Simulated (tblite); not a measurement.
## Geometry relaxation, with input and output: C3H11NOSi3 (part 1 of 3)

C3H11NOSi3, computed with GFN2-xTB geometry optimisation, gas phase (tblite 0.8.0).

It belongs to a series of runs on one base structure; here: constitutional isomer.

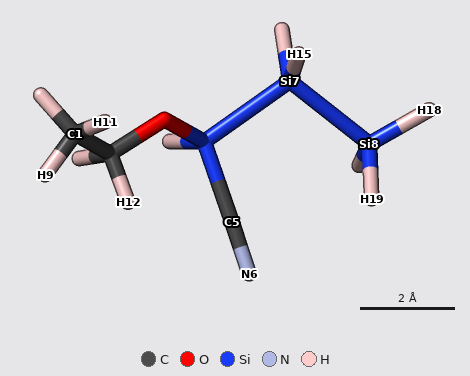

The structure as given in the input (stick view, seen at a tilt; atoms are numbered from 1 in the order of the input).

**The input**
```
{"job": {"kind": "relax", "xc": "GFN2-xTB", "basis": "xTB"}, "charge": 0, "multiplicity": 1}
C     -3.530800    -0.537400     0.501200
C     -2.284000    -0.253800    -0.262200
O     -1.209700     0.207400     0.499800
Si     0.203700     0.533000    -0.362100
C      0.809800    -1.030500    -1.102100
N      1.197000    -2.019700    -1.599700
Si     1.752600     1.168300     1.136400
Si     3.662000     0.150600     0.560800
H     -4.147100    -1.242600    -0.125100
H     -4.205800     0.336600     0.660500
H     -3.376300    -1.041200     1.482900
H     -1.929000    -1.247000    -0.656500
H     -2.480200     0.364000    -1.148800
H      0.095600     1.489000    -1.450600
H      1.274600     0.708100     2.456200
H      1.909700     2.635000     1.169800
H      4.121800     0.727700    -0.713900
H      4.683900     0.350500     1.602100
H      3.442600    -1.288700     0.374100
```

The first line tells a small driver script what to run in tblite; the rest is the geometry in Å.

Machine: 1 CPU thread, shared host.

Command:
```bash
OMP_NUM_THREADS=1 python <driver script> task.json out
```

**Log**
```
step      E/eV     max force
  0    -657.40303    3.854
  1    -657.27724   11.828
  2    -657.66669    1.102
  3    -657.70700    0.570
  4    -657.74144    0.490
  5    -657.79533    1.064
  6    -657.82584    0.765
  7    -657.85507    0.641
  8    -657.87976    0.496
  9    -657.90505    0.568
 10    -657.92324    0.379
 11    -657.93536    0.246
 12    -657.94299    0.234
 13    -657.94895    0.250
 14    -657.95441    0.216
 15    -657.95899    0.196
 16    -657.96222    0.143
 17    -657.96477    0.150
 18    -657.96744    0.141
 19    -657.97071    0.177
 20    -657.97426    0.173
 21    -657.97739    0.176
 22    -657.97983    0.123
 23    -657.98200    0.128
 24    -657.98432    0.135
 25    -657.98652    0.158
 26    -657.98837    0.109
 27    -657.99007    0.130
 28    -657.99205    0.148
 29    -657.99461    0.167
 30    -657.99741    0.143
 31    -657.99978    0.099
 32    -658.00153    0.086
 33    -658.00305    0.099
 34    -658.00470    0.104
 35    -658.00655    0.102
 36    -658.00851    0.097
 37    -658.01042    0.099
 38    -658.01222    0.102
 39    -658.01398    0.098
 40    -658.01574    0.106
 41    -658.01757    0.110
 42    -658.01951    0.101
 43    -658.02146    0.099
 44    -658.02333    0.093
 45    -658.02508    0.133
 46    -658.02649    0.113
 47    -658.02774    0.099
 48    -658.02922    0.101
 49    -658.03105    0.129
 50    -658.03304    0.160
 51    -658.03472    0.110
 52    -658.03574    0.051
 53    -658.03639    0.051
 54    -658.03719    0.095
 55    -658.03818    0.120
 56    -658.03902    0.107
 57    -658.03997    0.056
 58    -658.04075    0.060
 59    -658.04135    0.076
 60    -658.04216    0.085
 61    -658.04283    0.054
 62    -658.04329    0.045
 63    -658.04365    0.060
 64    -658.04414    0.094
 65    -658.04487    0.105
 66    -658.04577    0.071
 67    -658.04651    0.059
 68    -658.04692    0.047
 69    -658.04719    0.062
 70    -658.04747    0.054
 71    -658.04774    0.041
 72    -658.04799    0.041
 73    -658.04823    0.038
 74    -658.04850    0.048
 75    -658.04880    0.044
 76    -658.04906    0.035
 77    -658.04921    0.030
 78    -658.04932    0.027
 79    -658.04947    0.029
 80    -658.04971    0.047
 81    -658.05000    0.049
 82    -658.05024    0.030
 83    -658.05039    0.030
 84    -658.05050    0.024
 85    -658.05060    0.025
 86    -658.05070    0.027
 87    -658.05080    0.023
 88    -658.05091    0.032
 89    -658.05102    0.032
 90    -658.05111    0.024
 91    -658.05116    0.020
 92    -658.05119    0.012
 93    -658.05122    0.015
 94    -658.05125    0.019
 95    -658.05130    0.018
 96    -658.05135    0.020
 97    -658.05139    0.018
 98    -658.05144    0.021
 99    -658.05151    0.028
100    -658.05163    0.041
101    -658.05177    0.038
102    -658.05188    0.023
103    -658.05195    0.016
104    -658.05198    0.017
105    -658.05201    0.056
106    -658.05206    0.020
107    -658.05215    0.035
108    -658.05227    0.056
109    -658.05236    0.045
110    -658.05246    0.026
111    -658.05258    0.032
112    -658.05273    0.061
113    -658.05289    0.072
114    -658.05305    0.049
115    -658.05317    0.020
116    -658.05326    0.027
117    -658.05336    0.031
118    -658.05346    0.047
119    -658.05353    0.025
120    -658.05359    0.016
121    -658.05365    0.030
122    -658.05373    0.045
123    -658.05384    0.054
124    -658.05397    0.053
125    -658.05410    0.034
126    -658.05423    0.027
127    -658.05435    0.036
128    -658.05447    0.035
129    -658.05464    0.049
130    -658.05493    0.069
131    -658.05534    0.078
132    -658.05571    0.052
133    -658.05586    0.043
134    -658.05597    0.022
135    -658.05606    0.043
136    -658.05613    0.025
137    -658.05633    0.018
138    -658.05648    0.020
139    -658.05662    0.023
140    -658.05672    0.028
141    -658.05684    0.032
142    -658.05703    0.031
143    -658.05722    0.026
144    -658.05738    0.028
145    -658.05752    0.031
146    -658.05767    0.032
147    -658.05790    0.037
148    -658.05820    0.046
149    -658.05857    0.064
150    -658.05896    0.044
151    -658.05952    0.045
152    -658.05997    0.064
153    -658.06069    0.062
154    -658.06157    0.054
155    -658.06204    0.122
156    -658.06305    0.131
157    -658.06371    0.062
158    -658.06480    0.077
159    -658.06666    0.172
160    -658.06921    0.274
161    -658.07244    0.161
162    -658.07582    0.108
163    -658.07721    0.187
164    -658.07781    0.138
165    -658.07991    0.081
166    -658.08096    0.080
167    -658.08252    0.099
168    -658.08612    0.150
169    -658.08947    0.223
170    -658.09092    0.246
171    -658.09355    0.226
172    -658.09655    0.180
173    -658.09825    0.099
174    -658.10075    0.185
175    -658.10246    0.177
176    -658.10443    0.220
177    -658.10565    0.095
178    -658.10637    0.067
179    -658.10687    0.082
180    -658.10779    0.083
181    -658.10839    0.064
182    -658.10888    0.043
183    -658.10940    0.065
184    -658.10997    0.056
185    -658.11059    0.050
186    -658.11137    0.062
187    -658.11238    0.116
188    -658.11348    0.081
189    -658.11471    0.070
190    -658.11566    0.108
191    -658.11612    0.054
192    -658.11670    0.048
193    -658.11720    0.101
194    -658.11779    0.092
195    -658.11838    0.073
196    -658.11808    0.183
197    -658.11983    0.082
198    -658.12061    0.078
199    -658.12261    0.085
200    -658.12352    0.065
201    -658.12493    0.063
202    -658.12599    0.142
203    -658.12655    0.062
204    -658.12690    0.047
205    -658.12735    0.056
206    -658.12770    0.045
207    -658.12799    0.057
208    -658.12824    0.030
209    -658.12851    0.036
210    -658.12882    0.042
211    -658.12914    0.039
212    -658.12938    0.043
213    -658.12959    0.044
214    -658.12985    0.041
215    -658.13012    0.041
216    -658.13024    0.024
217    -658.13033    0.022
218    -658.13041    0.022
219    -658.13049    0.021
220    -658.13057    0.025
221    -658.13065    0.026
222    -658.13073    0.026
223    -658.13079    0.017
224    -658.13084    0.020
225    -658.13091    0.028
226    -658.13099    0.028
227    -658.13108    0.024
228    -658.13116    0.019
229    -658.13127    0.018
230    -658.13140    0.023
231    -658.13157    0.028
232    -658.13177    0.034
233    -658.13200    0.052
234    -658.13230    0.036
235    -658.13281    0.053
236    -658.13367    0.067
237    -658.13425    0.082
238    -658.13481    0.065
239    -658.13522    0.109
240    -658.13558    0.062
241    -658.13603    0.035
242    -658.13646    0.105
243    -658.13678    0.044
244    -658.13693    0.070
245    -658.13708    0.024
246    -658.13716    0.018
247    -658.13722    0.017
248    -658.13726    0.029
249    -658.13730    0.025
250    -658.13735    0.016
251    -658.13742    0.015
252    -658.13748    0.040
253    -658.13755    0.033
254    -658.13760    0.037
255    -658.13763    0.024
256    -658.13765    0.023
257    -658.13768    0.013
258    -658.13771    0.013
259    -658.13773    0.013
260    -658.13774    0.014
261    -658.13775    0.013
262    -658.13776    0.007
```

**Trajectory as extended XYZ (Å, eV, eV/Å), 26 of the 263 frames kept, from step=0 to step=262**
```
19
Properties=species:S:1:pos:R:3:forces:R:3 step=0 energy=-657.40303
C    -3.5308   -0.5374    0.5012   -2.1820  -0.5140   0.4680
C    -2.2840   -0.2538   -0.2622    0.6490  -1.5800  -0.6740
O    -1.2097    0.2074    0.4998    1.2540   0.9890  -1.0950
Si    0.2037    0.5330   -0.3621   -1.3590   0.4960   1.3290
C     0.8098   -1.0305   -1.1021    0.9750  -3.1840  -1.9410
N     1.1970   -2.0197   -1.5997   -0.9480   2.4720   1.3340
Si    1.7526    1.1683    1.1364   -0.5330   0.4380   1.0240
Si    3.6620    0.1506    0.5608    0.9740  -0.3770  -0.1180
H    -4.1471   -1.2426   -0.1251    0.5460   0.5390   0.5820
H    -4.2058    0.3366    0.6605    0.8090  -0.3760   0.0250
H    -3.3763   -1.0412    1.4829    0.1840   0.4890  -0.7690
H    -1.9290   -1.2470   -0.6565   -0.3480   0.4650  -0.0600
H    -2.4802    0.3640   -1.1488   -0.0020   0.1750   0.2860
H     0.0956    1.4890   -1.4506   -0.3580  -0.0550  -0.3820
H     1.2746    0.7081    2.4562    0.1410   0.2680   0.0080
H     1.9097    2.6350    1.1698   -0.1180  -0.1230   0.0800
H     4.1218    0.7277   -0.7139    0.1190  -0.1360   0.1280
H     4.6839    0.3505    1.6021    0.0200  -0.0930  -0.2320
H     3.4426   -1.2887    0.3741    0.1750   0.1090   0.0070
19
Properties=species:S:1:pos:R:3:forces:R:3 step=10 energy=-657.92324
C    -3.5535   -0.5644    0.5017    0.1460   0.0880  -0.0310
C    -2.3017   -0.3292   -0.3440   -0.2780  -0.0210   0.1010
O    -1.2456    0.2774    0.3756   -0.1860  -0.1740  -0.1950
Si    0.1818    0.5839   -0.3418   -0.0330   0.1610   0.0630
C     0.7410   -0.9999   -1.1802    0.2370  -0.2960   0.0060
N     1.1663   -1.9917   -1.5757   -0.1720   0.2080   0.0060
Si    1.7487    1.1587    1.2565   -0.1550  -0.0130  -0.0520
Si    3.7210    0.1436    0.5862    0.0600  -0.0200   0.0240
H    -4.2149   -1.2331   -0.0520    0.0520   0.1280   0.1180
H    -4.0641    0.3792    0.6770   -0.0190  -0.0310   0.0810
H    -3.3149   -1.0175    1.4637    0.0820   0.0300  -0.1490
H    -1.9554   -1.2955   -0.7347    0.0490   0.1480  -0.0470
H    -2.5707    0.3288   -1.1854    0.0980  -0.2360   0.0390
H    -0.0388    1.4136   -1.5409   -0.0010   0.0620   0.0130
H     1.3037    0.8103    2.6251    0.0880   0.0800  -0.1640
H     1.8571    2.6354    1.2433   -0.0160  -0.1470   0.0530
H     4.2013    0.6895   -0.6921   -0.0280   0.0090   0.1080
H     4.7969    0.3132    1.5653    0.0360  -0.0090  -0.0220
H     3.5320   -1.2930    0.3754    0.0410   0.0340   0.0450
19
Properties=species:S:1:pos:R:3:forces:R:3 step=21 energy=-657.97739
C    -3.5411   -0.5524    0.5101   -0.0720   0.0530   0.0660
C    -2.3416   -0.3556   -0.3977    0.0040  -0.0620   0.0190
O    -1.2874    0.2700    0.3010    0.0320  -0.0270  -0.0880
Si    0.1604    0.6062   -0.3577   -0.0350  -0.0260  -0.0250
C     0.7741   -0.9864   -1.1569   -0.1080   0.1340  -0.0380
N     1.1068   -1.9841   -1.6121    0.0490  -0.0960  -0.0300
Si    1.7359    1.1415    1.2369    0.0280  -0.0110   0.0070
Si    3.7422    0.1380    0.6277   -0.0450   0.0350   0.0240
H    -4.2753   -1.1868    0.0171    0.0620   0.0240   0.0420
H    -4.0076    0.3974    0.7520    0.0070   0.0910  -0.0040
H    -3.2250   -1.0159    1.4408    0.0030  -0.0820  -0.0260
H    -1.9941   -1.3331   -0.7569    0.0270   0.0740  -0.0380
H    -2.6066    0.2584   -1.2688   -0.0170  -0.0900   0.0570
H    -0.0541    1.4523   -1.5470    0.0540  -0.0020   0.0050
H     1.3314    0.8217    2.6125   -0.0330  -0.0390   0.0110
H     1.8485    2.6094    1.2607    0.0160   0.0090  -0.0220
H     4.2007    0.7172   -0.6381    0.0160  -0.0070  -0.0120
H     4.8426    0.3125    1.5769   -0.0100   0.0160   0.0400
H     3.5806   -1.3011    0.4222    0.0210   0.0070   0.0120
19
Properties=species:S:1:pos:R:3:forces:R:3 step=31 energy=-657.99978
C    -3.5219   -0.5404    0.5491   -0.0680   0.0000   0.0590
C    -2.3617   -0.3920   -0.4173   -0.0350   0.0160   0.0300
O    -1.2953    0.2687    0.2250    0.0330   0.0000  -0.0850
Si    0.1576    0.6126   -0.4106    0.0130  -0.0530  -0.0830
C     0.7421   -0.9707   -1.2474    0.0160   0.0300   0.0560
N     1.0856   -1.9890   -1.6479   -0.0090   0.0110  -0.0580
Si    1.7116    1.1176    1.2174    0.0460  -0.0290  -0.0100
Si    3.7482    0.1557    0.6694   -0.0070  -0.0200   0.0030
H    -4.3195   -1.1137    0.0853    0.0100  -0.0210  -0.0080
H    -3.9112    0.4343    0.8311    0.0290   0.0460  -0.0150
H    -3.1941   -1.0472    1.4517    0.0240  -0.0620   0.0130
H    -2.0199   -1.3741   -0.7690    0.0110   0.0430   0.0640
H    -2.6791    0.1821   -1.2955    0.0530   0.0350   0.0040
H     0.0213    1.5204   -1.5633   -0.0350  -0.0180  -0.0180
H     1.2941    0.7718    2.5816   -0.0570   0.0060   0.0250
H     1.8576    2.5829    1.2395   -0.0470   0.0120   0.0200
H     4.2154    0.7251   -0.5964    0.0430   0.0070  -0.0130
H     4.8249    0.3527    1.6424   -0.0210   0.0430   0.0200
H     3.6345   -1.2875    0.4778    0.0010  -0.0460  -0.0040
19
Properties=species:S:1:pos:R:3:forces:R:3 step=42 energy=-658.01951
C    -3.4889   -0.5147    0.6090    0.0110  -0.0240   0.0460
C    -2.3707   -0.4020   -0.4126   -0.0480   0.0130   0.0020
O    -1.2778    0.2920    0.1386   -0.0130  -0.0340   0.0240
Si    0.1748    0.6121   -0.5040    0.0190  -0.0210  -0.0100
C     0.7492   -0.9674   -1.3501   -0.0060  -0.0570  -0.0300
N     1.0623   -1.9850   -1.7783   -0.0050   0.0830   0.0000
Si    1.6818    1.0703    1.1880   -0.0840   0.0190  -0.0390
Si    3.7545    0.1508    0.7083    0.0450   0.0040   0.0030
H    -4.3449   -1.0121    0.1654   -0.0350  -0.0210  -0.0640
H    -3.7922    0.4699    0.9505    0.0150   0.0670   0.0030
H    -3.1601   -1.0935    1.4655    0.0610  -0.0120   0.0790
H    -2.0442   -1.3992   -0.7270    0.0530  -0.0150  -0.0020
H    -2.7329    0.1244   -1.3015    0.0390   0.0760  -0.0310
H     0.0536    1.5418   -1.6417   -0.0280  -0.0560  -0.0100
H     1.1756    0.7255    2.5274    0.0160  -0.0370  -0.0370
H     1.7929    2.5385    1.2489    0.0080   0.0200   0.0010
H     4.2888    0.7132   -0.5387   -0.0350  -0.0180   0.0310
H     4.7563    0.4484    1.7364   -0.0170  -0.0340   0.0060
H     3.7123   -1.3037    0.5388    0.0050   0.0480   0.0290
19
Properties=species:S:1:pos:R:3:forces:R:3 step=52 energy=-658.03574
C    -3.4533   -0.4898    0.6572    0.0330  -0.0110   0.0150
C    -2.3629   -0.3951   -0.3955    0.0080  -0.0030  -0.0080
O    -1.2491    0.2806    0.1331    0.0300  -0.0240  -0.0290
Si    0.1720    0.5906   -0.5809    0.0470   0.0070   0.0180
C     0.7347   -0.9837   -1.4428    0.0240  -0.0070  -0.0370
N     1.0741   -1.9653   -1.9296   -0.0130   0.0140   0.0180
Si    1.6396    1.0606    1.1395    0.0010  -0.0200  -0.0160
Si    3.7461    0.1670    0.7599    0.0350  -0.0150  -0.0020
H    -4.3437   -0.9436    0.2310    0.0040   0.0210  -0.0110
H    -3.6946    0.5015    1.0320   -0.0270   0.0070  -0.0210
H    -3.1109   -1.0999    1.4880    0.0090   0.0010   0.0450
H    -2.0490   -1.3965   -0.7117   -0.0150  -0.0160  -0.0280
H    -2.7227    0.1392   -1.2818   -0.0340   0.0270   0.0170
H     0.0076    1.4802   -1.7460   -0.0300  -0.0150   0.0320
H     1.0943    0.6387    2.4419    0.0110   0.0170  -0.0220
H     1.7350    2.5284    1.2568   -0.0140  -0.0240  -0.0050
H     4.3152    0.7001   -0.4835   -0.0070   0.0150   0.0430
H     4.6940    0.4865    1.8324   -0.0170   0.0140  -0.0270
H     3.7637   -1.2902    0.6228   -0.0430   0.0110   0.0190
```

A run of the GFN2-xTB geometry optimisation behind this (19 atoms in its input) took 2.2 s of wall time on one thread of Arm Neoverse V2, with a peak memory of 0.18 GiB. The machine was shared with other jobs, which can slow a run.
